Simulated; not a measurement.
# CH₄BF₃: nudged elastic band

System: CH₄BF₃.
Method: RKS B3LYP-D4/def2-SVP.

It belongs to a series of runs on one base structure; here: band between the two ends. Figures and captions count atoms from 1; the log counts them from 0 in places.

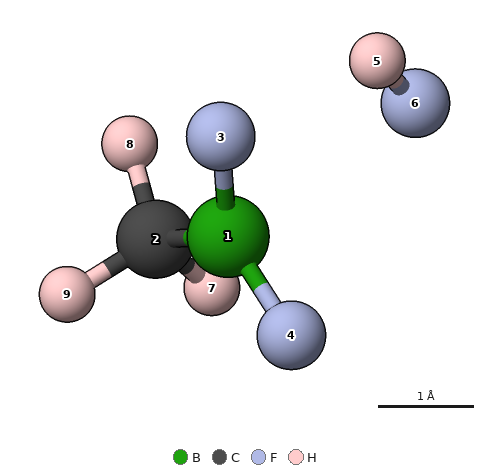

**Figure 1.** The starting structure (ball-and-stick view, seen at a tilt; atoms are numbered from 1 in the order of the input). Bond lengths as drawn: B–C 1.56 Å, B–F 1.32 to 1.35 Å, C–H 1.10 Å and F–H 0.93 Å.

## The input
```yaml
crystal:
  periodic: [false, false, false]
  atoms:
    - { symbol: B, position_ang: [-0.474638, -0.35752, -0.427746] }
    - { symbol: C, position_ang: [0.303985, -0.649953, 0.888199] }
    - { symbol: F, position_ang: [0.146919, -0.281742, -1.618462] }
    - { symbol: F, position_ang: [-1.794042, -0.287695, -0.479299] }
    - { symbol: H, position_ang: [0.337095, 1.708779, -1.407] }
    - { symbol: F, position_ang: [0.025604, 2.103804, -0.624123] }
    - { symbol: H, position_ang: [-0.125199, -0.091405, 1.733591] }
    - { symbol: H, position_ang: [1.375589, -0.420399, 0.805711] }
    - { symbol: H, position_ang: [0.204586, -1.723769, 1.129128] }
basis:
  gaussian: { orbitals: def2-SVP }
hamiltonian:
  xc: b3lyp
  dispersion: d4
neb:
  order_check: false
  images: 5
  f_tol: 0.05
  max_iterations: 60
  final_atoms:
    - { symbol: B, position_ang: [-1.01726915, 0.29435543, -1.36540906] }
    - { symbol: C, position_ang: [0.81420466, -0.23598192, 1.09560638] }
    - { symbol: F, position_ang: [-0.56641082, -0.75926611, -2.00996999] }
    - { symbol: F, position_ang: [-2.01471608, 0.16942263, -0.51943544] }
    - { symbol: H, position_ang: [0.90820828, 0.76397252, 0.64762084] }
    - { symbol: F, position_ang: [-0.48642174, 1.47671154, -1.58641594] }
    - { symbol: H, position_ang: [-0.13836394, -0.3088352, 1.63944342] }
    - { symbol: H, position_ang: [1.65055102, -0.39703747, 1.79062242] }
    - { symbol: H, position_ang: [0.85011678, -1.00324142, 0.30793637] }
  initial_path:
    images:
      - { positions_ang: [[-0.474638, -0.35752, -0.427746], [0.303985, -0.649953, 0.888199], [0.146919, -0.281742, -1.618462], [-1.794042, -0.287695, -0.479299], [0.337095, 1.708779, -1.407], [0.025604, 2.103804, -0.624123], [-0.125199, -0.091405, 1.733591], [1.375589, -0.420399, 0.805711], [0.204586, -1.723769, 1.129128]] }
      - { positions_ang: [[-0.49372482, -0.24882699, -0.54724175], [0.34229979, -0.53659729, 0.85260645], [0.0981979, -0.38639271, -1.69647264], [-1.80927687, -0.20851279, -0.52891219], [0.32993911, 1.4313915, -0.92139134], [-0.00974661, 1.93206869, -0.69570743], [-0.09947087, -0.03396667, 1.71609193], [1.41631061, -0.33681714, 0.80327594], [0.22537076, -1.6122466, 1.01775004]] }
      - { positions_ang: [[-0.51281164, -0.14013399, -0.66673751], [0.38061459, -0.42324158, 0.81701391], [0.0494768, -0.49104342, -1.77448327], [-1.82451173, -0.12933059, -0.57852539], [0.32278322, 1.154004, -0.43578268], [-0.04509722, 1.76033339, -0.76729186], [-0.07374275, 0.02347166, 1.69859285], [1.45703221, -0.25323527, 0.80084087], [0.24615551, -1.5007242, 0.90637207]] }
      - { positions_ang: [[-0.53189845, -0.03144098, -0.78623326], [0.41892938, -0.30988587, 0.78142136], [0.0007557, -0.59569412, -1.85249391], [-1.8397466, -0.05014838, -0.62813858], [0.31562734, 0.8766165, 0.04982598], [-0.08044784, 1.58859808, -0.83887629], [-0.04801462, 0.08090999, 1.68109378], [1.49775382, -0.16965341, 0.79840581], [0.26694027, -1.38920179, 0.79499411]] }
      - { positions_ang: [[-0.69368868, 0.07715782, -0.97929186], [0.55068781, -0.28525122, 0.8861497], [-0.18829981, -0.65021812, -1.90498594], [-1.89806976, 0.02304195, -0.5919042], [0.51315432, 0.8390685, 0.24909094], [-0.21577247, 1.55130257, -1.08805617], [-0.07813106, -0.04900508, 1.66721033], [1.54868622, -0.2454481, 1.12914468], [0.46133244, -1.26054833, 0.63264153]] }
      - { positions_ang: [[-0.85547892, 0.18575662, -1.17235046], [0.68244623, -0.26061657, 0.99087804], [-0.37735532, -0.70474211, -1.95747796], [-1.95639292, 0.09623229, -0.55566982], [0.7106813, 0.80152051, 0.44835589], [-0.3510971, 1.51400705, -1.33723606], [-0.1082475, -0.17892014, 1.65332687], [1.59961862, -0.32124278, 1.45988355], [0.65572461, -1.13189488, 0.47028895]] }
      - { positions_ang: [[-1.01726915, 0.29435543, -1.36540906], [0.81420466, -0.23598192, 1.09560638], [-0.56641082, -0.75926611, -2.00996999], [-2.01471608, 0.16942263, -0.51943544], [0.90820828, 0.76397252, 0.64762084], [-0.48642174, 1.47671154, -1.58641594], [-0.13836394, -0.3088352, 1.63944342], [1.65055102, -0.39703747, 1.79062242], [0.85011678, -1.00324142, 0.30793637]] }
```

Launched with:
```bash
dft run input.yaml --threads 2 --pin off --max-ram 3072MiB --backend cpu --events-out ev --progress --plain --runs-dir out
```

## The program's output
```
Engine: dft, aarch64-unknown-linux-gnu
Functional definition: B3LYP
  parameter a0 = 0.2
  parameter ax = 0.72
  parameter ac = 0.81
  exchange = (1 - a0 - ax)*slater_x + ax*b88_x + a0*exact_x
  correlation = (1 - ac)*vwn_rpa_c + ac*lyp_c
963 factors; integrals over basis functions are off by at most 5.5e-4 eV
mean field evaluation 1: about -9918.8770 eV, gradient 5.9e1 eV
mean field evaluation 2: about -9916.2808 eV, gradient 7.0e1 eV
mean field evaluation 4: about -9925.3623 eV, gradient 1.8e0 eV
mean field evaluation 8: about -9925.4064 eV, gradient 1.9e-1 eV
mean field -9925.40645384 eV, -364.7519594965 hartree, gradient 2.9e-5 eV, S^2 0.000000; 0 other end points of the search recorded, 0 dependent functions left out
the calculation of the forces begins
reference -9925.40665695 eV, -364.7519669606 hartree; 21, 21 occupied and 69, 69 virtual orbitals, 963 factors
963 factors; integrals over basis functions are off by at most 1.3e-3 eV
mean field evaluation 16: about -9920.2597 eV, gradient 5.8e1 eV
mean field -9926.81885901 eV, -364.8038644293 hartree, gradient 6.7e-5 eV, S^2 0.000000; 0 other end points of the search recorded, 0 dependent functions left out
[... from here on the field's lines of each further geometry are left out, up to the last ...]
NEB iter   1: max|band force component| = 4.365e1 eV/Å  barrier→ = 5.5564 eV  barrier← = 6.9528 eV  Δτ_max = 0.1996 Å  (176 SCF iters)
NEB iter   2: max|band force component| = 3.142e0 eV/Å  barrier→ = 1.1352 eV  barrier← = 2.5316 eV  Δτ_max = 0.2000 Å  (161 SCF iters)
NEB iter   3: max|band force component| = 7.315e0 eV/Å  barrier→ = 1.1007 eV  barrier← = 2.4971 eV  Δτ_max = 0.1008 Å  (150 SCF iters)
NEB iter   4: max|band force component| = 1.223e0 eV/Å  barrier→ = 1.0366 eV  barrier← = 2.4330 eV  Δτ_max = 0.1667 Å  (152 SCF iters)
NEB iter   5: max|band force component| = 6.309e-1 eV/Å  barrier→ = 1.1040 eV  barrier← = 2.5004 eV  Δτ_max = 0.2000 Å  (138 SCF iters)
NEB iter   6: max|band force component| = 3.648e0 eV/Å  barrier→ = 1.0560 eV  barrier← = 2.4525 eV  Δτ_max = 0.1026 Å  (146 SCF iters)
NEB iter   7: max|band force component| = 1.211e0 eV/Å  barrier→ = 1.0878 eV  barrier← = 2.4842 eV  Δτ_max = 0.0952 Å  (144 SCF iters)
NEB iter   8: max|band force component| = 6.163e-1 eV/Å  barrier→ = 1.1527 eV  barrier← = 2.5491 eV  Δτ_max = 0.2000 Å  (139 SCF iters)
NEB iter   9: max|band force component| = 2.667e0 eV/Å  barrier→ = 0.8209 eV  barrier← = 2.2173 eV  Δτ_max = 0.0996 Å  (143 SCF iters)
NEB iter  10: max|band force component| = 9.665e-1 eV/Å  barrier→ = 1.0123 eV  barrier← = 2.4087 eV  CI = image 3  Δτ_max = 0.0937 Å  (142 SCF iters)
NEB iter  11: max|band force component| = 6.044e-1 eV/Å  barrier→ = 1.1243 eV  barrier← = 2.5207 eV  CI = image 3  Δτ_max = 0.0232 Å  (135 SCF iters)
NEB iter  12: max|band force component| = 3.880e-1 eV/Å  barrier→ = 1.1159 eV  barrier← = 2.5123 eV  CI = image 3  Δτ_max = 0.0234 Å  (141 SCF iters)
NEB iter  13: max|band force component| = 7.150e-2 eV/Å  barrier→ = 1.1115 eV  barrier← = 2.5079 eV  CI = image 3  Δτ_max = 0.0053 Å  (133 SCF iters)
the calculation of the forces begins
reference -9926.80009344 eV, -364.8031748071 hartree; 21, 21 occupied and 69, 69 virtual orbitals, 963 factors
963 factors; integrals over basis functions are off by at most 6.7e-4 eV
mean field evaluation 640: about -9924.2858 eV, gradient 1.1e-3 eV
mean field -9924.28581459 eV, -364.7107767637 hartree, gradient 1.6e-5 eV, S^2 0.000000; 1 other end points of the search recorded, 0 dependent functions left out
the calculation of the forces begins
reference -9924.28601612 eV, -364.7107841698 hartree; 21, 21 occupied and 69, 69 virtual orbitals, 963 factors
NEB iter  14: max|band force component| = 2.947e-2 eV/Å  barrier→ = 1.1113 eV  barrier← = 2.5077 eV  CI = image 3  Δτ_max = 0.0000 Å  (245 SCF iters)
```

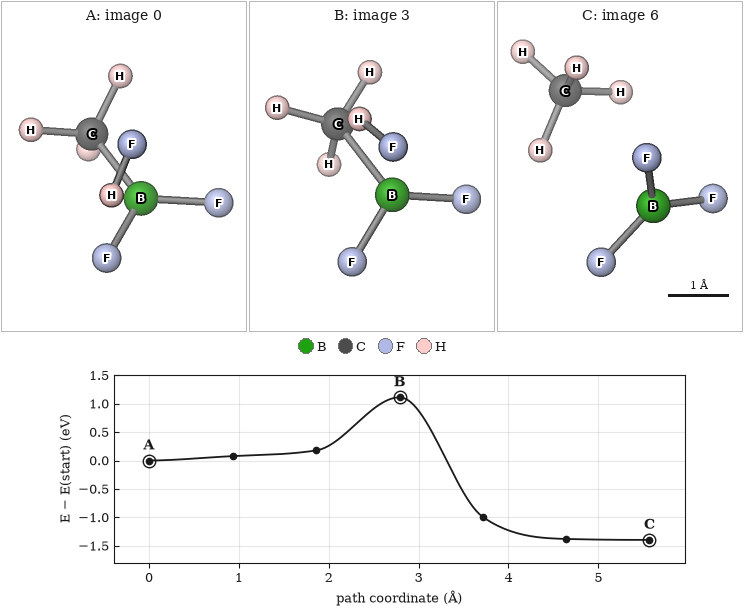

**Figure 2.** Images of the last band (counted from 0; ball-and-stick, seen at a tilt) above the energy along the path; the line is a cubic interpolation that uses the forces. The highest image is number 3, 1.111 eV above the start and 2.508 eV above the end (the climbing image); the end lies 1.396 eV below the start. The path is 5.57 Å long. The band converged in 14 iterations.

```
Total energy: -9924.48195382 eV, -364.7179847473 hartree
Atom 0 at    -0.497094    -0.009061    -0.731717 Å, force    -0.024437     0.001967    -0.003788 eV/Å
Atom 1 at     0.386062    -0.280551     0.739548 Å, force    -0.020238    -0.021872    -0.014834 eV/Å
Atom 2 at     0.031145    -0.653536    -1.778125 Å, force     0.004380     0.003131     0.005930 eV/Å
Atom 3 at    -1.818410    -0.071960    -0.539939 Å, force     0.012658     0.003669     0.001107 eV/Å
Atom 4 at     0.350749     0.952438     0.038991 Å, force     0.007870    -0.003829    -0.013672 eV/Å
Atom 5 at    -0.072191     1.549326    -0.851583 Å, force     0.000477    -0.008916     0.008872 eV/Å
Atom 6 at    -0.092834     0.045353     1.673272 Å, force     0.001853     0.005293     0.009412 eV/Å
Atom 7 at     1.481089    -0.163355     0.798005 Å, force     0.016453     0.015074     0.012352 eV/Å
Atom 8 at     0.231384    -1.368555     0.651546 Å, force     0.000985     0.005483    -0.005380 eV/Å
Dipole moment:     0.364562    -0.060028     0.544763 e Å
this run last wrote the band of iteration 14 to [file]
```

## The last band as extended XYZ (Å, eV, eV/Å)
```
9
Properties=species:S:1:pos:R:3:forces:R:3 image=0 energy=-9925.59301
B    -0.4746   -0.3575   -0.4277    0.0198   0.0125  -0.0020
C     0.3040   -0.6500    0.8882   -0.0004  -0.0052  -0.0062
F     0.1469   -0.2817   -1.6185   -0.0050  -0.0131   0.0038
F    -1.7940   -0.2877   -0.4793   -0.0158  -0.0029  -0.0045
H     0.3371    1.7088   -1.4070   -0.0020  -0.0027  -0.0083
F     0.0256    2.1038   -0.6241    0.0041   0.0115   0.0112
H    -0.1252   -0.0914    1.7336   -0.0035   0.0008   0.0035
H     1.3756   -0.4204    0.8057   -0.0018   0.0023  -0.0005
H     0.2046   -1.7238    1.1291    0.0045  -0.0032   0.0030
9
Properties=species:S:1:pos:R:3:forces:R:3 image=1 energy=-9925.51618
B    -0.5691   -0.4181   -0.5183   -0.0037  -0.0039   0.0058
C     0.2829   -0.5682    0.7848   -0.0009  -0.0147   0.0118
F    -0.0168   -0.5515   -1.7243    0.0095   0.0236   0.0042
F    -1.8892   -0.3097   -0.4887   -0.0010  -0.0177  -0.0007
H     0.8048    1.7928   -0.8008    0.0283   0.0273  -0.0718
F    -0.0876    1.9499   -0.6028   -0.0153   0.0163   0.0279
H    -0.1169    0.0471    1.6040   -0.0041  -0.0075   0.0045
H     1.3446   -0.3210    0.6288   -0.0048  -0.0129   0.0074
H     0.2472   -1.6210    1.1173   -0.0081  -0.0106   0.0108
9
Properties=species:S:1:pos:R:3:forces:R:3 image=2 energy=-9925.41593
B    -0.5426   -0.3522   -0.6216   -0.0088  -0.1197   0.0434
C     0.3033   -0.4725    0.7044   -0.0336  -0.0726  -0.0144
F    -0.0221   -0.7076   -1.7892   -0.0151  -0.0076  -0.0108
F    -1.8521   -0.1498   -0.5765   -0.0117  -0.0209  -0.0216
H     0.5317    1.5415   -0.0515    0.0614   0.2097  -0.0290
F     0.0405    1.8277   -0.7889    0.0427   0.0979   0.0343
H    -0.1392    0.0509    1.5666   -0.0232  -0.0090  -0.0372
H     1.3663   -0.1912    0.6011   -0.0430  -0.0109  -0.0646
H     0.3142   -1.5466    0.9556    0.0313  -0.0670   0.1000
9
Properties=species:S:1:pos:R:3:forces:R:3 image=3 energy=-9924.48175
B    -0.4971   -0.0091   -0.7317   -0.0244   0.0020  -0.0038
C     0.3861   -0.2806    0.7395   -0.0202  -0.0219  -0.0148
F     0.0311   -0.6535   -1.7781    0.0044   0.0031   0.0059
F    -1.8184   -0.0720   -0.5399    0.0127   0.0037   0.0011
H     0.3507    0.9524    0.0390    0.0079  -0.0038  -0.0137
F    -0.0722    1.5493   -0.8516    0.0005  -0.0089   0.0089
H    -0.0928    0.0454    1.6733    0.0019   0.0053   0.0094
H     1.4811   -0.1634    0.7980    0.0165   0.0151   0.0124
H     0.2314   -1.3686    0.6515    0.0010   0.0055  -0.0054
9
Properties=species:S:1:pos:R:3:forces:R:3 image=4 energy=-9926.58749
B    -0.6770    0.2588   -1.1172   -0.2519   0.3229  -0.5192
C     0.5541   -0.2418    0.9353    0.2234   0.0877   0.2513
F    -0.0172   -0.6343   -1.8300   -0.0394   0.0259  -0.0719
F    -1.8313   -0.0585   -0.5628   -0.0093   0.0175  -0.0480
H     0.4135    0.6423    0.2941    0.0881  -0.4275   0.3538
F    -0.3163    1.5431   -1.1859   -0.3299  -0.0203  -0.4741
H     0.0270   -0.0159    1.8671    0.1418  -0.0731   0.2682
H     1.6399   -0.2846    1.0509    0.2064  -0.1472   0.3612
H     0.2071   -1.2091    0.5485   -0.0292   0.2140  -0.1212
9
Properties=species:S:1:pos:R:3:forces:R:3 image=5 energy=-9926.97296
B    -0.9087    0.3032   -1.3952   -0.0058  -0.0032  -0.0089
C     0.7268   -0.2453    1.1197    0.0090  -0.0052   0.0150
F    -0.2759   -0.6441   -2.0512   -0.0159   0.0022  -0.0189
F    -1.9600    0.0076   -0.6650   -0.0100   0.0104  -0.0106
H     0.6737    0.6762    0.5232    0.0141   0.0057   0.0101
F    -0.5074    1.5526   -1.4962   -0.0140  -0.0025  -0.0196
H     0.0771   -0.1421    1.9994    0.0010  -0.0096   0.0078
H     1.7675   -0.3942    1.4379    0.0069  -0.0063   0.0240
H     0.4068   -1.1138    0.5274    0.0147   0.0086   0.0011
9
Properties=species:S:1:pos:R:3:forces:R:3 image=6 energy=-9926.98944
B    -1.0173    0.2944   -1.3654   -0.0026  -0.0047  -0.0024
C     0.8142   -0.2360    1.0956   -0.0012  -0.0103   0.0016
F    -0.5664   -0.7593   -2.0100    0.0014   0.0030   0.0019
F    -2.0147    0.1694   -0.5194    0.0011   0.0020   0.0011
H     0.9082    0.7640    0.6476    0.0004  -0.0025   0.0022
F    -0.4864    1.4767   -1.5864    0.0004  -0.0008   0.0019
H    -0.1384   -0.3088    1.6394    0.0185   0.0000  -0.0104
H     1.6506   -0.3970    1.7906   -0.0167   0.0023  -0.0101
H     0.8501   -1.0032    0.3079   -0.0013   0.0109   0.0142
```

## Results in brief

- outcome: converged
- highest image above the start: 1.111 eV
- highest image above the end: 2.508 eV
- hardware: 2 threads of Arm Neoverse V2, 24 GiB of memory available, shared host
- wall time: 2 min (CPU time 3.8 min)
- peak memory: 0.17 GiB

## Remarks

Whether the highest image is a saddle point, and of what order, was not checked.
